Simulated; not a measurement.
## Electronic structure of CH2ClNOSi (SMILES O=C=N[SiH2]Cl) in real space

Input

```
crystal:
  periodic: [false, false, false]
  atoms:
    - {symbol: O, position_ang: [0.214688, -0.874143, -2.858179]}
    - {symbol: C, position_ang: [-0.022786, -0.631853, -1.747643]}
    - {symbol: N, position_ang: [-0.309384, -0.408624, -0.607363]}
    - {symbol: Si, position_ang: [-0.123930, 0.241148, 0.951689]}
    - {symbol: Cl, position_ang: [1.598743, 1.338694, 1.065283]}
    - {symbol: H, position_ang: [-1.263748, 1.134981, 1.230811]}
    - {symbol: H, position_ang: [-0.032383, -0.868204, 1.919703]}
basis:
  gaussian: {orbitals: def2-TZVPP}
hamiltonian: {xc: pbe0, dispersion: d4}
output: {orbitals: {seedname: orbitals}}
```

Run with:

```sh
dft run in.yaml --threads 2 --pin off --events-out ev --progress --plain --max-ram 32768MiB --backend cpu
```

Geometry: PBE0-D4/def2-TZVP.

Method: RKS PBE0-D4/def2-TZVPP.

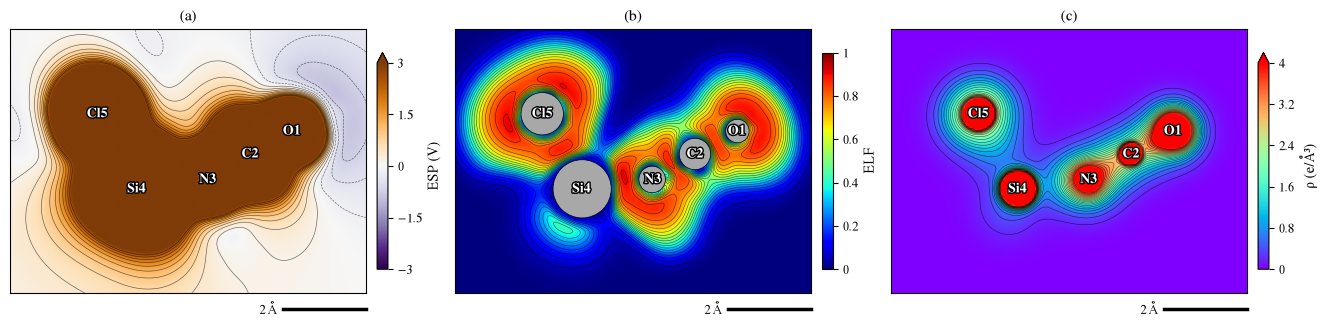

Figure 1. (a) molecular electrostatic potential; (b) electron localisation function; (c) electron density on the plane of atoms N3, Si4 and Cl5. Grey discs cover the atomic cores in the ELF map.

> Interpret the plot.

- Atoms in the plane: O, C, N, Si and Cl.
- C–O (1.16 Å): the density is about 3.7 e/Å³ at the midpoint; the ELF peaks at about 0.85 between the atoms: a short, multiple covalent bond.
- C–N (1.20 Å): ρ is about 3.2 e/Å³ halfway; the ELF peaks at about 0.85 between the atoms; a short, multiple covalent bond.
- Si–N (1.70 Å): ρ at the midpoint is about 1.1 e/Å³; the ELF peaks at about 0.90 between the atoms: a shared but strongly polarised pair.
- Si–Cl (2.05 Å): ρ at the midpoint is about 0.93 e/Å³; the ELF peaks at about 0.90 between the atoms; a shared but strongly polarised pair.
- The ELF also peaks beside N3, O1 and Cl5, away from the bonds: lone-pair regions.
- In this plane, outside the dense part of the molecule, the potential is most negative (−0.9 V) near O1.

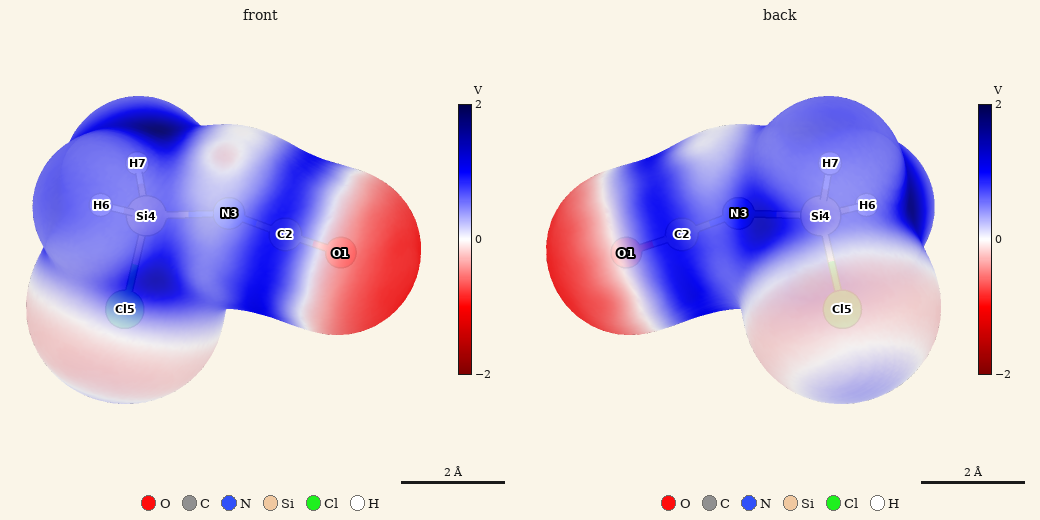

Figure 2. The electrostatic potential painted on the density surface at 0.002 e/bohr³, seen from the front and from behind; red is negative and blue positive.

> Where is the surface potential most negative and most positive?

The most negative region (about −0.9 V, or −21 kcal/mol for a unit charge) lies over O1, the most positive (about +1.7 V, or +39 kcal/mol for a unit charge) over Si4. Cl5 shows a σ-hole: about +0.3 V at the tip opposite its bond, against about −0.1 V on its flanks.

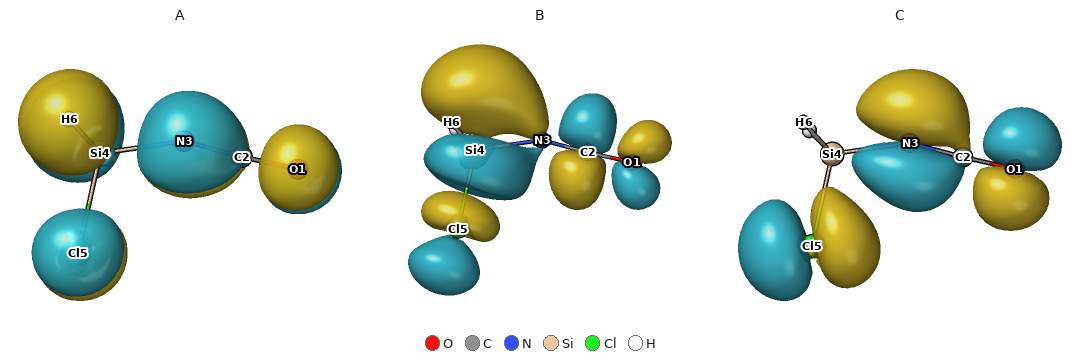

Figure 3. Three frontier orbitals at ±0.08 Å⁻³ᐟ² (yellow and cyan are the two phases), in no order.

> Order the three orbitals by energy and name them.

C is the HOMO−1 (−9.19 eV). By Hirshfeld shares it lies mainly on N3 (about 35 %), Cl5 (about 25 %), O1 (about 25 %) and C2 (about 10 %); largely a combination of lone pairs on N3, Cl5 and O1. A is the HOMO (−8.89 eV). By Hirshfeld shares it lies mainly on N3 (about 25 %), O1 (about 20 %), Si4 (about 15 %), Cl5 (about 15 %), H7 (about 10 %) and H6 (about 10 %). B is the LUMO (−0.33 eV). By Hirshfeld shares it lies mainly on Si4 (about 35 %), C2 (about 20 %), Cl5 (about 15 %), O1 (about 10 %) and N3 (about 10 %).

> What is the HOMO–LUMO gap?

8.56 eV between the orbital energies.

Time and hardware: the PBE0-D4/def2-TZVPP single point behind this (7 atoms in its input) needed 5.5 s (wall time) on 2 threads (processor not recorded). The program was a development build.
